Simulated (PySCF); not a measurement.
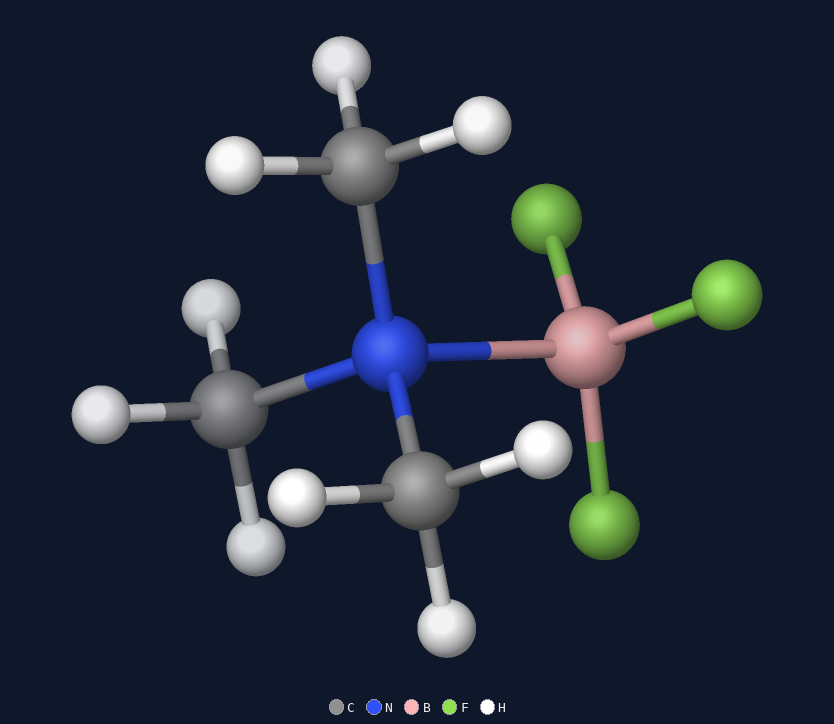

The picture shows a molecular structure as a ball-and-stick model. Every bond is drawn as one stick, whatever its order.

Computed geometry: GFN2-xTB optimisation. No frequency run is at hand to confirm it as a minimum.

Identify the structure.

It has 17 atoms: 3 carbon, 9 hydrogen, 1 boron, 3 fluorine and 1 nitrogen (C₃H₉BF₃N). SMILES: `C[N+](C)(C)[B-](F)(F)F`. It has no ring. The point group is C3v. Coordination: 3 C tetrahedral; 1 N tetrahedral; 1 B tetrahedral.

The parts below concern this one geometry. Atoms keep their numbers from picture to picture.

Electronic properties

No frequency run is at hand to confirm it as a minimum. Properties computed with B3LYP/pcJ-1, gas phase (PySCF 2.14.0).

> Estimate the HOMO–LUMO gap.

9.75 eV.

> What is the dipole moment?

6.02 D.

> What is the HOMO energy (Kohn–Sham orbital)?

−9.17 eV.

Spin–spin coupling

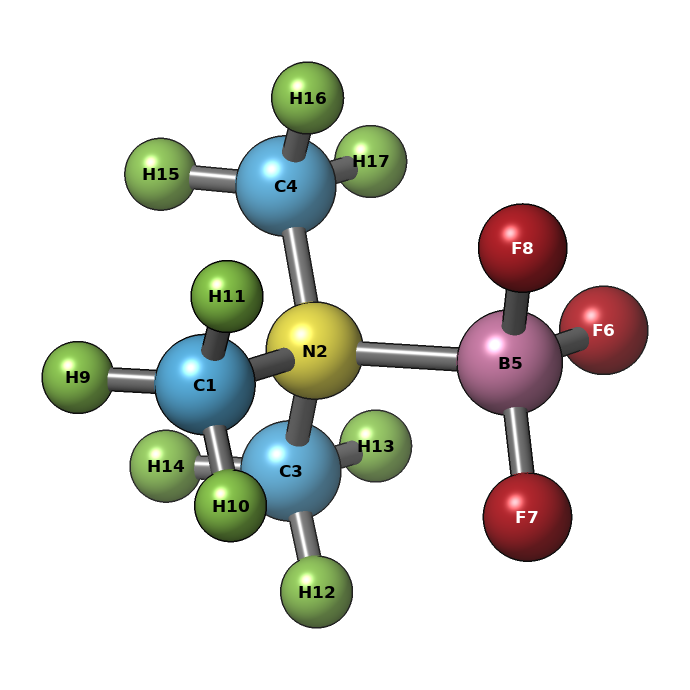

No frequency run is at hand to confirm it as a minimum. Properties computed with B3LYP/pcJ-1 indirect spin-spin coupling, non-relativistic, gas phase (PySCF 2.14.0). Isotopes: 11B, 13C, 19F, 1H, 15N.

Give the spin–spin coupling constants of these pairs, with the number of bonds between them: N2/C4, N2/C3, C1/B5, N2/F7, N2/H17, N2/H11, F7/F8, C1/F8, B5/H9, B5/H13, B5/H16, B5/H10.

```
   pair  bonds apart  J (Hz)
 N2, C4            1    −6.0
 N2, C3            1    −6.0
 C1, B5            2    −0.9
 N2, F7            2   −16.2
N2, H17            2    −0.6
N2, H11            2    −0.6
 F7, F8            2     2.2
 C1, F8            3     2.1
 B5, H9            3     3.4
B5, H13            3     0.8
B5, H16            3     0.8
B5, H10            3     0.8
```

Density functionals are unreliable for couplings to fluorine, so those rows may be far off.

Quadrupole coupling

No frequency run is at hand to confirm it as a minimum. Electric field gradients from the ground-state density, B3LYP/pcJ-1 (PySCF 2.14.0), non-relativistic apart from any core potentials.

Give the largest field-gradient component, the quadrupole coupling constant and the asymmetry for 14N at N2 (Q = 20.44 mb), 11B at B5 (Q = 40.59 mb), 2H at H9 (Q = 2.86 mb), 2H at H10 (Q = 2.86 mb).

| atom | V_zz (a.u.) | e²qQ/h (MHz) | η |
| --- | --- | --- | --- |
| N2 | −0.636 | −3.05 | 0.00 |
| B5 | 0.067 | 0.634 | 0.00 |
| H9 | 0.290 | 0.195 | 0.09 |
| H10 | 0.290 | 0.195 | 0.08 |

The geometry is semi-empirical. Around B such bond lengths and angles can be off by a tenth of an ångström or more and by several degrees, and values that hang on the shape move with them.

The B3LYP/pcJ-1 indirect spin-spin coupling run behind this (17 atoms in its input) took 80 s (wall time) on one thread (processor not recorded).
